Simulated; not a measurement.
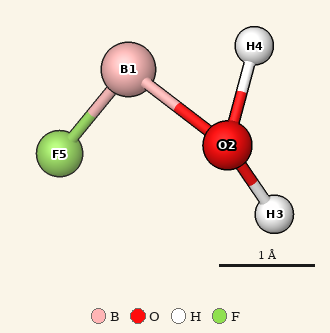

Fig. 1: The starting structure (ball-and-stick view, seen at a tilt; atoms are numbered from 1 in the order of the input).

## Run report: BH$_{2}$OF, molecular dynamics (part 1 of 3)

System: BH$_{2}$OF.
Method: RKS PBE/def2-SVP.

It belongs to a series of runs on one base structure; here: dynamics from the highest image of the converged band. Figures and captions count atoms from 1; the log counts them from 0 in places.

Input:
```yaml
crystal:
  periodic: [false, false, false]
  atoms:
    - { symbol: B, position_ang: [0.142899, -0.002647, -0.445908] }
    - { symbol: O, position_ang: [0.641238, 0.291625, 1.085397] }
    - { symbol: H, position_ang: [0.206009, -0.299217, 1.756353] }
    - { symbol: H, position_ang: [1.365842, -0.232069, 0.390997] }
    - { symbol: F, position_ang: [-1.171087, -0.039093, -0.45524] }
basis:
  gaussian: { orbitals: def2-SVP }
hamiltonian:
  xc: pbe
md:
  timestep: 0.5
  n_steps: 200
  ensemble: nve
  temperature: 300.0
  initial_velocities: maxwell_boltzmann
  seed: 10439
```

Run on 1 thread of Arm Neoverse V2, 24 GiB of memory available, shared host.

Launched with:
```bash
dft run input.yaml --threads 1 --pin off --max-ram 2048MiB --backend cpu --events-out ev --progress --plain --runs-dir out
```

Output:
```
Engine: dft, aarch64-unknown-linux-gnu
Functional definition: PBE
  parameter kappa = 0.804
  parameter beta = 0.06672455060314922
  exchange = pbe_x(kappa = kappa, mu = beta*pi^2/3)
  correlation = pbe_c(beta = beta)
561 factors; their error is unknown
mean field evaluation 1: about -5457.3335 eV, gradient 4.7e1 eV
mean field evaluation 2: about -5444.2135 eV, gradient 9.5e1 eV
mean field evaluation 4: about -5461.0277 eV, gradient 5.3e0 eV
mean field evaluation 8: about -5461.0854 eV, gradient 1.6e-1 eV
mean field evaluation 16: about -5461.0626 eV, gradient 2.5e-5 eV
mean field -5461.06261841 eV, -200.6903495855 hartree, gradient 2.5e-5 eV, S^2 0.000000; 0 other end points of the search recorded, 0 dependent functions left out
the calculation of the forces begins
reference -5461.06264469 eV, -200.6903505512 hartree; 12, 12 occupied and 40, 40 virtual orbitals, 561 factors
md step     0: t =     0.00 fs  T =   300.0 K  F+E_penalty+E_count = -5461.06261841 eV  E_kin = 0.116334 eV  conserved = -5460.94628441 eV  (25 SCF iters)
these checks for a lower state are left out or cut short: starts, cluster_reference, orbital_swaps, neighbouring_geometries, increment
561 factors; their error is unknown
mean field -5461.06033129 eV, -200.6902655353 hartree, gradient 6.9e-6 eV, S^2 0.000000; 0 other end points of the search recorded, 0 dependent functions left out
the calculation of the forces begins
reference -5461.06035760 eV, -200.6902665020 hartree; 12, 12 occupied and 40, 40 virtual orbitals, 561 factors
md step     1: t =     0.50 fs  T =   294.2 K  F+E_penalty+E_count = -5461.06033129 eV  E_kin = 0.114075 eV  conserved = -5460.94625646 eV  (29 SCF iters)
[... from here on the SCF iterations and repeated set-up lines of each step are left out, up to the last step ...]
md step     2: t =     1.00 fs  T =   278.3 K  F+E_penalty+E_count = -5461.05404788 eV  E_kin = 0.107903 eV  conserved = -5460.94614511 eV  (30 SCF iters)
md step     3: t =     1.50 fs  T =   256.8 K  F+E_penalty+E_count = -5461.04556458 eV  E_kin = 0.099578 eV  conserved = -5460.94598654 eV  (30 SCF iters)
md step     4: t =     2.00 fs  T =   236.1 K  F+E_penalty+E_count = -5461.03738797 eV  E_kin = 0.091547 eV  conserved = -5460.94584122 eV  (30 SCF iters)
md step     5: t =     2.50 fs  T =   221.9 K  F+E_penalty+E_count = -5461.03180767 eV  E_kin = 0.086044 eV  conserved = -5460.94576353 eV  (30 SCF iters)
md step     6: t =     3.00 fs  T =   217.4 K  F+E_penalty+E_count = -5461.03006997 eV  E_kin = 0.084298 eV  conserved = -5460.94577193 eV  (30 SCF iters)
md step     7: t =     3.50 fs  T =   222.4 K  F+E_penalty+E_count = -5461.03209068 eV  E_kin = 0.086248 eV  conserved = -5460.94584318 eV  (30 SCF iters)
md step     8: t =     4.00 fs  T =   234.3 K  F+E_penalty+E_count = -5461.03679703 eV  E_kin = 0.090864 eV  conserved = -5460.94593302 eV  (30 SCF iters)
md step     9: t =     4.50 fs  T =   249.6 K  F+E_penalty+E_count = -5461.04279851 eV  E_kin = 0.096795 eV  conserved = -5460.94600387 eV  (30 SCF iters)
md step    10: t =     5.00 fs  T =   265.4 K  F+E_penalty+E_count = -5461.04897441 eV  E_kin = 0.102935 eV  conserved = -5460.94603909 eV  (30 SCF iters)
md step    11: t =     5.50 fs  T =   280.3 K  F+E_penalty+E_count = -5461.05475061 eV  E_kin = 0.108710 eV  conserved = -5460.94604099 eV  (30 SCF iters)
md step    12: t =     6.00 fs  T =   294.1 K  F+E_penalty+E_count = -5461.06008203 eV  E_kin = 0.114061 eV  conserved = -5460.94602103 eV  (29 SCF iters)
md step    13: t =     6.50 fs  T =   307.6 K  F+E_penalty+E_count = -5461.06527724 eV  E_kin = 0.119285 eV  conserved = -5460.94599230 eV  (29 SCF iters)
md step    14: t =     7.00 fs  T =   321.9 K  F+E_penalty+E_count = -5461.07078596 eV  E_kin = 0.124820 eV  conserved = -5460.94596619 eV  (29 SCF iters)
md step    15: t =     7.50 fs  T =   338.0 K  F+E_penalty+E_count = -5461.07701473 eV  E_kin = 0.131064 eV  conserved = -5460.94595033 eV  (29 SCF iters)
md step    16: t =     8.00 fs  T =   356.5 K  F+E_penalty+E_count = -5461.08420463 eV  E_kin = 0.138257 eV  conserved = -5460.94594744 eV  (28 SCF iters)
md step    17: t =     8.50 fs  T =   377.7 K  F+E_penalty+E_count = -5461.09239896 eV  E_kin = 0.146446 eV  conserved = -5460.94595268 eV  (26 SCF iters)
md step    18: t =     9.00 fs  T =   401.2 K  F+E_penalty+E_count = -5461.10153032 eV  E_kin = 0.155577 eV  conserved = -5460.94595363 eV  (29 SCF iters)
md step    19: t =     9.50 fs  T =   427.3 K  F+E_penalty+E_count = -5461.11162448 eV  E_kin = 0.165690 eV  conserved = -5460.94593451 eV  (29 SCF iters)
md step    20: t =    10.00 fs  T =   456.9 K  F+E_penalty+E_count = -5461.12304575 eV  E_kin = 0.177159 eV  conserved = -5460.94588683 eV  (29 SCF iters)
md step    21: t =    10.50 fs  T =   492.0 K  F+E_penalty+E_count = -5461.13661402 eV  E_kin = 0.190790 eV  conserved = -5460.94582441 eV  (29 SCF iters)
md step    22: t =    11.00 fs  T =   535.3 K  F+E_penalty+E_count = -5461.15337739 eV  E_kin = 0.207587 eV  conserved = -5460.94579070 eV  (28 SCF iters)
md step    23: t =    11.50 fs  T =   588.2 K  F+E_penalty+E_count = -5461.17394779 eV  E_kin = 0.228103 eV  conserved = -5460.94584475 eV  (29 SCF iters)
md step    24: t =    12.00 fs  T =   648.9 K  F+E_penalty+E_count = -5461.19763291 eV  E_kin = 0.251612 eV  conserved = -5460.94602075 eV  (28 SCF iters)
md step    25: t =    12.50 fs  T =   710.9 K  F+E_penalty+E_count = -5461.22197079 eV  E_kin = 0.275689 eV  conserved = -5460.94628138 eV  (28 SCF iters)
md step    26: t =    13.00 fs  T =   765.5 K  F+E_penalty+E_count = -5461.24333434 eV  E_kin = 0.296829 eV  conserved = -5460.94650505 eV  (26 SCF iters)
md step    27: t =    13.50 fs  T =   805.1 K  F+E_penalty+E_count = -5461.25874503 eV  E_kin = 0.312205 eV  conserved = -5460.94654000 eV  (27 SCF iters)
md step    28: t =    14.00 fs  T =   829.7 K  F+E_penalty+E_count = -5461.26805178 eV  E_kin = 0.321735 eV  conserved = -5460.94631643 eV  (28 SCF iters)
md step    29: t =    14.50 fs  T =   848.1 K  F+E_penalty+E_count = -5461.27483264 eV  E_kin = 0.328889 eV  conserved = -5460.94594349 eV  (27 SCF iters)
md step    30: t =    15.00 fs  T =   874.3 K  F+E_penalty+E_count = -5461.28469972 eV  E_kin = 0.339024 eV  conserved = -5460.94567607 eV  (28 SCF iters)
md step    31: t =    15.50 fs  T =   917.7 K  F+E_penalty+E_count = -5461.30159087 eV  E_kin = 0.355866 eV  conserved = -5460.94572457 eV  (28 SCF iters)
md step    32: t =    16.00 fs  T =   976.6 K  F+E_penalty+E_count = -5461.32478274 eV  E_kin = 0.378712 eV  conserved = -5460.94607082 eV  (28 SCF iters)
md step    33: t =    16.50 fs  T =  1038.4 K  F+E_penalty+E_count = -5461.34917627 eV  E_kin = 0.402683 eV  conserved = -5460.94649335 eV  (28 SCF iters)
md step    34: t =    17.00 fs  T =  1087.6 K  F+E_penalty+E_count = -5461.36851169 eV  E_kin = 0.421750 eV  conserved = -5460.94676172 eV  (28 SCF iters)
md step    35: t =    17.50 fs  T =  1114.0 K  F+E_penalty+E_count = -5461.37879132 eV  E_kin = 0.432006 eV  conserved = -5460.94678513 eV  (28 SCF iters)
md step    36: t =    18.00 fs  T =  1116.9 K  F+E_penalty+E_count = -5461.37973467 eV  E_kin = 0.433125 eV  conserved = -5460.94660950 eV  (25 SCF iters)
md step    37: t =    18.50 fs  T =  1103.3 K  F+E_penalty+E_count = -5461.37418637 eV  E_kin = 0.427851 eV  conserved = -5460.94633492 eV  (27 SCF iters)
md step    38: t =    19.00 fs  T =  1084.5 K  F+E_penalty+E_count = -5461.36661430 eV  E_kin = 0.420563 eV  conserved = -5460.94605115 eV  (27 SCF iters)
md step    39: t =    19.50 fs  T =  1072.4 K  F+E_penalty+E_count = -5461.36166232 eV  E_kin = 0.415838 eV  conserved = -5460.94582390 eV  (27 SCF iters)
md step    40: t =    20.00 fs  T =  1076.2 K  F+E_penalty+E_count = -5461.36303114 eV  E_kin = 0.417323 eV  conserved = -5460.94570783 eV  (28 SCF iters)
md step    41: t =    20.50 fs  T =  1100.6 K  F+E_penalty+E_count = -5461.37254939 eV  E_kin = 0.426795 eV  conserved = -5460.94575407 eV  (28 SCF iters)
md step    42: t =    21.00 fs  T =  1143.4 K  F+E_penalty+E_count = -5461.38937104 eV  E_kin = 0.443381 eV  conserved = -5460.94598971 eV  (28 SCF iters)
md step    43: t =    21.50 fs  T =  1194.6 K  F+E_penalty+E_count = -5461.40962631 eV  E_kin = 0.463252 eV  conserved = -5460.94637446 eV  (27 SCF iters)
md step    44: t =    22.00 fs  T =  1238.8 K  F+E_penalty+E_count = -5461.42715520 eV  E_kin = 0.480387 eV  conserved = -5460.94676864 eV  (28 SCF iters)
md step    45: t =    22.50 fs  T =  1260.5 K  F+E_penalty+E_count = -5461.43574255 eV  E_kin = 0.488784 eV  conserved = -5460.94695841 eV  (26 SCF iters)
md step    46: t =    23.00 fs  T =  1252.3 K  F+E_penalty+E_count = -5461.43237854 eV  E_kin = 0.485609 eV  conserved = -5460.94676959 eV  (27 SCF iters)
md step    47: t =    23.50 fs  T =  1221.2 K  F+E_penalty+E_count = -5461.41978668 eV  E_kin = 0.473554 eV  conserved = -5460.94623220 eV  (28 SCF iters)
md step    48: t =    24.00 fs  T =  1186.7 K  F+E_penalty+E_count = -5461.40584389 eV  E_kin = 0.460193 eV  conserved = -5460.94565051 eV  (27 SCF iters)
md step    49: t =    24.50 fs  T =  1169.8 K  F+E_penalty+E_count = -5461.39905542 eV  E_kin = 0.453636 eV  conserved = -5460.94541933 eV  (28 SCF iters)
md step    50: t =    25.00 fs  T =  1178.9 K  F+E_penalty+E_count = -5461.40283956 eV  E_kin = 0.457153 eV  conserved = -5460.94568637 eV  (27 SCF iters)
md step    51: t =    25.50 fs  T =  1204.7 K  F+E_penalty+E_count = -5461.41337409 eV  E_kin = 0.467149 eV  conserved = -5460.94622514 eV  (28 SCF iters)
md step    52: t =    26.00 fs  T =  1227.8 K  F+E_penalty+E_count = -5461.42277826 eV  E_kin = 0.476110 eV  conserved = -5460.94666831 eV  (28 SCF iters)
md step    53: t =    26.50 fs  T =  1231.8 K  F+E_penalty+E_count = -5461.42445335 eV  E_kin = 0.477651 eV  conserved = -5460.94680200 eV  (27 SCF iters)
md step    54: t =    27.00 fs  T =  1211.3 K  F+E_penalty+E_count = -5461.41637535 eV  E_kin = 0.469736 eV  conserved = -5460.94663904 eV  (28 SCF iters)
md step    55: t =    27.50 fs  T =  1172.8 K  F+E_penalty+E_count = -5461.40108763 eV  E_kin = 0.454775 eV  conserved = -5460.94631214 eV  (26 SCF iters)
md step    56: t =    28.00 fs  T =  1129.0 K  F+E_penalty+E_count = -5461.38377728 eV  E_kin = 0.437818 eV  conserved = -5460.94595950 eV  (28 SCF iters)
md step    57: t =    28.50 fs  T =  1094.5 K  F+E_penalty+E_count = -5461.37010360 eV  E_kin = 0.424420 eV  conserved = -5460.94568331 eV  (28 SCF iters)
md step    58: t =    29.00 fs  T =  1080.4 K  F+E_penalty+E_count = -5461.36450567 eV  E_kin = 0.418951 eV  conserved = -5460.94555501 eV  (28 SCF iters)
md step    59: t =    29.50 fs  T =  1091.8 K  F+E_penalty+E_count = -5461.36900002 eV  E_kin = 0.423376 eV  conserved = -5460.94562421 eV  (28 SCF iters)
md step    60: t =    30.00 fs  T =  1125.6 K  F+E_penalty+E_count = -5461.38239417 eV  E_kin = 0.436489 eV  conserved = -5460.94590502 eV  (27 SCF iters)
md step    61: t =    30.50 fs  T =  1170.3 K  F+E_penalty+E_count = -5461.40014414 eV  E_kin = 0.453802 eV  conserved = -5460.94634210 eV  (27 SCF iters)
md step    62: t =    31.00 fs  T =  1208.3 K  F+E_penalty+E_count = -5461.41534202 eV  E_kin = 0.468557 eV  conserved = -5460.94678476 eV  (27 SCF iters)
md step    63: t =    31.50 fs  T =  1222.7 K  F+E_penalty+E_count = -5461.42115842 eV  E_kin = 0.474151 eV  conserved = -5460.94700786 eV  (27 SCF iters)
md step    64: t =    32.00 fs  T =  1205.5 K  F+E_penalty+E_count = -5461.41430486 eV  E_kin = 0.467486 eV  conserved = -5460.94681885 eV  (27 SCF iters)
md step    65: t =    32.50 fs  T =  1164.5 K  F+E_penalty+E_count = -5461.39781910 eV  E_kin = 0.451586 eV  conserved = -5460.94623280 eV  (27 SCF iters)
md step    66: t =    33.00 fs  T =  1121.9 K  F+E_penalty+E_count = -5461.38061476 eV  E_kin = 0.435041 eV  conserved = -5460.94557357 eV  (27 SCF iters)
md step    67: t =    33.50 fs  T =  1101.8 K  F+E_penalty+E_count = -5461.37254666 eV  E_kin = 0.427249 eV  conserved = -5460.94529736 eV  (27 SCF iters)
md step    68: t =    34.00 fs  T =  1114.4 K  F+E_penalty+E_count = -5461.37773713 eV  E_kin = 0.432137 eV  conserved = -5460.94559993 eV  (27 SCF iters)
md step    69: t =    34.50 fs  T =  1148.8 K  F+E_penalty+E_count = -5461.39172958 eV  E_kin = 0.445496 eV  conserved = -5460.94623384 eV  (27 SCF iters)
md step    70: t =    35.00 fs  T =  1181.7 K  F+E_penalty+E_count = -5461.40501087 eV  E_kin = 0.458248 eV  conserved = -5460.94676332 eV  (26 SCF iters)
md step    71: t =    35.50 fs  T =  1192.6 K  F+E_penalty+E_count = -5461.40940505 eV  E_kin = 0.462480 eV  conserved = -5460.94692511 eV  (26 SCF iters)
md step    72: t =    36.00 fs  T =  1174.5 K  F+E_penalty+E_count = -5461.40217939 eV  E_kin = 0.455450 eV  conserved = -5460.94672924 eV  (26 SCF iters)
md step    73: t =    36.50 fs  T =  1134.2 K  F+E_penalty+E_count = -5461.38615135 eV  E_kin = 0.439816 eV  conserved = -5460.94633527 eV  (26 SCF iters)
md step    74: t =    37.00 fs  T =  1086.9 K  F+E_penalty+E_count = -5461.36737908 eV  E_kin = 0.421463 eV  conserved = -5460.94591593 eV  (27 SCF iters)
md step    75: t =    37.50 fs  T =  1049.2 K  F+E_penalty+E_count = -5461.35245672 eV  E_kin = 0.406856 eV  conserved = -5460.94560066 eV  (26 SCF iters)
md step    76: t =    38.00 fs  T =  1033.9 K  F+E_penalty+E_count = -5461.34638084 eV  E_kin = 0.400906 eV  conserved = -5460.94547438 eV  (26 SCF iters)
md step    77: t =    38.50 fs  T =  1045.8 K  F+E_penalty+E_count = -5461.35112685 eV  E_kin = 0.405545 eV  conserved = -5460.94558223 eV  (26 SCF iters)
md step    78: t =    39.00 fs  T =  1080.5 K  F+E_penalty+E_count = -5461.36492939 eV  E_kin = 0.419012 eV  conserved = -5460.94591721 eV  (26 SCF iters)
md step    79: t =    39.50 fs  T =  1124.5 K  F+E_penalty+E_count = -5461.38246521 eV  E_kin = 0.436069 eV  conserved = -5460.94639610 eV  (27 SCF iters)
md step    80: t =    40.00 fs  T =  1159.0 K  F+E_penalty+E_count = -5461.39627776 eV  E_kin = 0.449433 eV  conserved = -5460.94684462 eV  (27 SCF iters)
md step    81: t =    40.50 fs  T =  1167.1 K  F+E_penalty+E_count = -5461.39958644 eV  E_kin = 0.452559 eV  conserved = -5460.94702716 eV  (26 SCF iters)
md step    82: t =    41.00 fs  T =  1142.7 K  F+E_penalty+E_count = -5461.38989699 eV  E_kin = 0.443135 eV  conserved = -5460.94676189 eV  (26 SCF iters)
md step    83: t =    41.50 fs  T =  1097.2 K  F+E_penalty+E_count = -5461.37157919 eV  E_kin = 0.425475 eV  conserved = -5460.94610434 eV  (26 SCF iters)
md step    84: t =    42.00 fs  T =  1055.5 K  F+E_penalty+E_count = -5461.35475363 eV  E_kin = 0.409317 eV  conserved = -5460.94543629 eV  (26 SCF iters)
md step    85: t =    42.50 fs  T =  1042.4 K  F+E_penalty+E_count = -5461.34947621 eV  E_kin = 0.404237 eV  conserved = -5460.94523917 eV  (26 SCF iters)
md step    86: t =    43.00 fs  T =  1065.2 K  F+E_penalty+E_count = -5461.35870719 eV  E_kin = 0.413046 eV  conserved = -5460.94566120 eV  (26 SCF iters)
md step    87: t =    43.50 fs  T =  1108.3 K  F+E_penalty+E_count = -5461.37616367 eV  E_kin = 0.429790 eV  conserved = -5460.94637359 eV  (26 SCF iters)
md step    88: t =    44.00 fs  T =  1145.4 K  F+E_penalty+E_count = -5461.39104622 eV  E_kin = 0.444146 eV  conserved = -5460.94690065 eV  (26 SCF iters)
md step    89: t =    44.50 fs  T =  1155.5 K  F+E_penalty+E_count = -5461.39508228 eV  E_kin = 0.448083 eV  conserved = -5460.94699896 eV  (26 SCF iters)
md step    90: t =    45.00 fs  T =  1133.9 K  F+E_penalty+E_count = -5461.38640676 eV  E_kin = 0.439685 eV  conserved = -5460.94672198 eV  (26 SCF iters)
md step    91: t =    45.50 fs  T =  1090.2 K  F+E_penalty+E_count = -5461.36903263 eV  E_kin = 0.422767 eV  conserved = -5460.94626556 eV  (26 SCF iters)
```

Timing: the PBE/def2-SVP dynamics run behind this (5 atoms in its input) needed 2 min of wall time on one thread of Arm Neoverse V2. The machine was shared, so the time is rough. The program was a development build.
